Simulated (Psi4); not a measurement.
**[CF3]− (SMILES F[C-](F)F) at 4 levels**

We compute a comparison of 4 runs (PBE/def2-SVPD, revB3LYP/aug-cc-pVQZ, MP2/6-31G*, CCSD(T)/6-311G**) of [CF3]−. 

The results are computed with Psi4 1.11.

2 further runs of the same task are left out: 2 set aside as unsound or not needed.

**1. The molecule**

[CF3]−: 4 atoms, total charge -1, spin state singlet. As SMILES, `F[C-](F)F`. The shape is that of a PBE0-D4/def2-TZVPD optimisation.

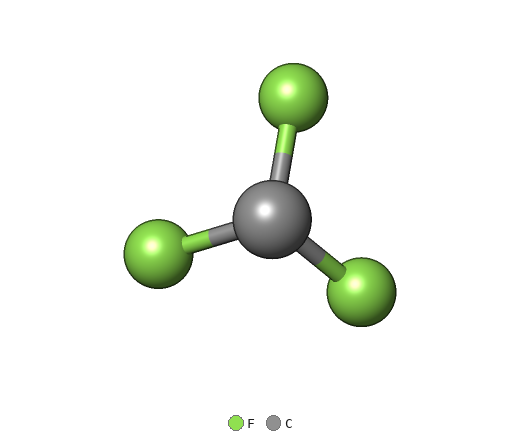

Viewed from a chosen angle; fluorine green, carbon grey.

**2. Energy and gradient at PBE/def2-SVPD (run 1)**

File job.py:

```python
import psi4

psi4.set_memory('1600 MB')
psi4.set_num_threads(1)
psi4.core.set_output_file('run.log', False)

geom = psi4.geometry("""
-1 1
F     -1.222100     0.038800     0.331900
C     -0.066700    -0.100500    -0.481500
F      0.670200    -1.034400     0.293700
F      0.618700     1.096100    -0.144200
symmetry c1
no_reorient
no_com
""")

options = {'basis': 'def2-SVPD', 'reference': 'rks', 'puream': True, 'e_convergence': 1e-09, 'd_convergence': 1e-08, 'scf_type': 'pk', 'dft_radial_points': 99, 'dft_spherical_points': 590}
psi4.set_options(options)

e_tot, wfn = psi4.gradient("pbe", return_wfn=True)
print('gradient / Eh bohr^-1')
print(e_tot.np.round(6))
print(f'energy = {wfn.energy():.10f} Eh')
```

Command:

```console
$ python job.py
```

run.log:

```text
[...]
  Running in c1 symmetry.
[...]
  Nuclear repulsion =  119.483227598376715
[...]
  Multiplicity = 1
[...]
  Nalpha       = 17
  Nbeta        = 17
[...]
    Number of basis functions: 89
[...]
   @RKS iter   1:  -336.93409520604160   -3.16316e-01   6.44433e-03 DIIS/ADIIS
[...]
   @RKS iter  10:  -337.07255412252181   -8.33893e-11   4.07648e-09 DIIS
[...]
    Orbital Energies [Eh]
    ---------------------
    Doubly Occupied:
       1A    -24.047486     2A    -24.047430     3A    -24.047411
       4A     -9.817719     5A     -0.910765     6A     -0.830847
       7A     -0.830786     8A     -0.363434     9A     -0.255463
      10A     -0.255438    11A     -0.203217    12A     -0.155624
      13A     -0.155611    14A     -0.113594    15A     -0.113570
      16A     -0.099387    17A      0.043213
[...]
  @RKS Final Energy:  -337.07255412252181
   => Energetics <=
    Nuclear Repulsion Energy =            119.4832275983767147
    One-Electron Energy =                -714.6379738436772868
    Two-Electron Energy =                 294.6265097277991458
    DFT Exchange-Correlation Energy =     -36.5443176050204173
    Empirical Dispersion Energy =           0.0000000000000000
    VV10 Nonlocal Energy =                  0.0000000000000000
    Total Energy =                       -337.0725541225218080
[...]
  -Total Gradient:
     Atom            X                  Y                   Z
    ------   -----------------  -----------------  -----------------
       1        0.013206990302    -0.001145133883    -0.007180114822
       2        0.002205672757     0.003343244839     0.015772340325
       3       -0.007969091537     0.010823887003    -0.006733012943
       4       -0.007447160979    -0.013051730183    -0.001858219051
[...]
```

The script printed:

```text
gradient / Eh bohr^-1
[[ 0.013207 -0.001145 -0.00718 ]
 [ 0.002206  0.003343  0.015772]
 [-0.007969  0.010824 -0.006733]
 [-0.007447 -0.013052 -0.001858]]
energy = -337.0725541225 Eh
```

Run time: 11 s. Hardware: 1 thread of INTEL XEON PLATINUM 8581C at 2.10GHz (Emerald Rapids), shared host; peak memory 0.88 GiB.

**3. The energy at revB3LYP/aug-cc-pVQZ (density fitting) (run 2)**

File input.inp:

```
memory 1.6 GB

molecule molecule1 {
  -1 1
  F     -1.222100     0.038800     0.331900
  C     -0.066700    -0.100500    -0.481500
  F      0.670200    -1.034400     0.293700
  F      0.618700     1.096100    -0.144200
  no_reorient
  no_com
}

set basis aug-cc-pVQZ
set scf_type df

energy_value = energy('revb3lyp')
print_variables()
```

Command:

```console
$ psi4 input.inp input.out -n 1
```

input.out:

```text
[...]
  Running in c1 symmetry.
[...]
  Nuclear repulsion =  119.483227598376715
[...]
  Multiplicity = 1
[...]
  Nalpha       = 17
  Nbeta        = 17
[...]
    Number of basis functions: 320
[...]
   @DF-RKS iter   1:  -337.43743182546802   -5.28578e-01   1.94086e-03 DIIS/ADIIS
[...]
   @DF-RKS iter   7:  -337.57085065949121   -2.85012e-07   3.12816e-07 DIIS
[...]
  @DF-RKS Final Energy:  -337.57085065949121
   => Energetics <=
    Nuclear Repulsion Energy =            119.4832275983767147
    One-Electron Energy =                -715.7276699362350882
    Two-Electron Energy =                 288.3391660682117958
    DFT Exchange-Correlation Energy =     -29.6655743898446538
    Empirical Dispersion Energy =           0.0000000000000000
    VV10 Nonlocal Energy =                  0.0000000000000000
    Total Energy =                       -337.5708506594912137
[...]
 Multipole Moments:
 ------------------------------------------------------------------------------------
     Multipole            Electronic (a.u.)      Nuclear  (a.u.)        Total (a.u.)
 ------------------------------------------------------------------------------------
 L = 1.  Multiply by 2.5417464519 to convert [e a0] to [Debye]
 Dipole X            :         -0.3157592            0.3798350            0.0640757
 Dipole Y            :         -0.4728551            0.5697524            0.0968973
 Dipole Z            :         -2.2665046            2.7280086            0.4615040
 Magnitude           :                                                    0.4758999
[...]
```

Run time: 14 s. Hardware: 1 thread of INTEL XEON PLATINUM 8581C at 2.10GHz (Emerald Rapids), shared host; peak memory 1 GiB.

Run 3 isn't shown in full; the table further down has it.

**4. The energy at CCSD(T)/6-311G(d,p) (run 4)**

File job.json:

```json
{
  "schema_name": "qcschema_input",
  "schema_version": 1,
  "molecule": {
    "schema_name": "qcschema_molecule",
    "schema_version": 2,
    "symbols": ["F", "C", "F", "F"],
    "geometry": [-2.3094343, 0.07332137, 0.6272001, -0.12604473, -0.18991748, -0.90990313, 1.26649445, -1.9547327, 0.55501256, 1.16917355, 2.07132881, -0.27249851],
    "molecular_charge": -1,
    "molecular_multiplicity": 1,
    "fix_symmetry": "c1",
    "fix_com": true,
    "fix_orientation": true
  },
  "driver": "energy",
  "model": {
    "method": "ccsd(t)",
    "basis": "6-311G**"
  },
  "keywords": {
    "reference": "rhf",
    "puream": true,
    "e_convergence": 1e-09,
    "d_convergence": 1e-08,
    "scf_type": "pk",
    "num_frozen_docc": 4
  }
}
```

Command:

```console
$ psi4 --qcschema job.json -n 1 --memory 1600MB
```

stdout:

```text
[...]
  Running in c1 symmetry.
[...]
  Nuclear repulsion =  119.483227601080898
[...]
  Multiplicity = 1
[...]
  Nalpha       = 17
  Nbeta        = 17
[...]
    Number of basis functions: 72
[...]
   @RHF iter   1:  -336.15268486852904   -1.03845e+00   6.49726e-03 DIIS/ADIIS
[...]
   @RHF iter  11:  -336.22148400016965   -3.58114e-12   5.83339e-09 DIIS
[...]
  @RHF Final Energy:  -336.22148400016965
   => Energetics <=
    Nuclear Repulsion Energy =            119.4832276010808982
    One-Electron Energy =                -716.7060297201107915
    Two-Electron Energy =                 261.0013181188602402
    Total Energy =                       -336.2214840001696530
[...]
 Multipole Moments:
 ------------------------------------------------------------------------------------
     Multipole            Electronic (a.u.)      Nuclear  (a.u.)        Total (a.u.)
 ------------------------------------------------------------------------------------
 L = 1.  Multiply by 2.5417464519 to convert [e a0] to [Debye]
 Dipole X            :         -0.3355717            0.3798349            0.0442632
 Dipole Y            :         -0.5027550            0.5697524            0.0669975
 Dipole Z            :         -2.4096912            2.7280086            0.3183174
 Magnitude           :                                                    0.3282893
[...]
      * MP2 total energy                      = -336.969064300330501
[...]
      * CCSD total energy                     = -336.976053743344039
[...]
      * CCSD(T) total energy                  = -336.995497544341220
[...]
```

The result, in JSON:

```text
{
 "driver": "energy",
 "model": {
  "method": "ccsd(t)",
  "basis": "6-311G**"
 },
 "success": true,
 "return_result": -336.9954975443412,
 "properties": {
  "calcinfo_nbasis": 72,
  "calcinfo_nmo": 72,
  "calcinfo_nalpha": 17,
  "calcinfo_nbeta": 17,
  "calcinfo_natom": 4,
  "nuclear_repulsion_energy": 119.4832276010809,
  "return_energy": -336.9954975443412,
  "scf_one_electron_energy": -716.7060297201108,
  "scf_two_electron_energy": 261.00131811886024,
  "scf_dipole_moment": [0.044263181210759894, 0.06699748794051175, 0.3183173990121615],
  "scf_total_energy": -336.22148400016965,
  "scf_iterations": 11,
  "mp2_same_spin_correlation_energy": -0.2029791643929073,
  "mp2_opposite_spin_correlation_energy": -0.5446011357684188,
  "mp2_singles_energy": -3.482336602028682e-28,
  "mp2_doubles_energy": -0.7475803001613262,
  "mp2_correlation_energy": -0.7475803001613262,
  "mp2_total_energy": -336.9690643003305,
  "ccsd_same_spin_correlation_energy": -0.17924661579703516,
  "ccsd_opposite_spin_correlation_energy": -0.57532312737783,
  "ccsd_singles_energy": 0.0,
  "ccsd_doubles_energy": -0.7545697431748651,
  "ccsd_correlation_energy": -0.7545697431748654,
  "ccsd_total_energy": -336.97605374334404,
  "ccsd_iterations": 16,
  "ccsd_prt_pr_correlation_energy": -0.7740135441720336,
  "ccsd_prt_pr_total_energy": -336.9954975443412
 }
}
```

Run time: 16 s. Hardware: 1 thread of INTEL XEON PLATINUM 8581C at 2.10GHz (Emerald Rapids), shared host; peak memory 0.39 GiB.

**5. The series**

```tsv
run	level	task	integrals	energy (Eh)	HOMO energy (eV)	LUMO energy (eV)	HOMO–LUMO gap (eV)	wall time
1	PBE/def2-SVPD	gradient	pk	-337.072554	1.18	5.54	4.37	11 s
2	revB3LYP/aug-cc-pVQZ (density fitting)	energy	df	-337.570851	-0.07	4.40	4.47	14 s
3	MP2/6-31G* (sfX2C, density fitting, density fitting for correlation, Cartesian functions)	energy	df	-337.026436	-2.86	16.46	19.32	1.5 s
4	CCSD(T)/6-311G**	energy	pk	-336.995498	-3.33	15.30	18.63	16 s
```

**6. Summary of results**

```
                                                    quantity          value
                                         run 4: total energy  -336.99550 Eh
                  run 4: HOMO energy (Hartree–Fock orbitals)       -3.33 eV
                  run 4: LUMO energy (Hartree–Fock orbitals)       15.30 eV
run 4: HOMO–LUMO gap (to an unbound level, set by the basis)       18.63 eV
          run 4: correlation energy (4 core orbitals frozen)     -774.0 mEh
                                       run 4: (T) correction     -19.44 mEh
                                        run 4: T1 diagnostic          0.012
```

Totals of different functionals can't be ranked against each other. In run 1 the HOMO lies above zero, so the outermost electron may be held by the basis alone. All runs together took 42 s, the longest 16 s.
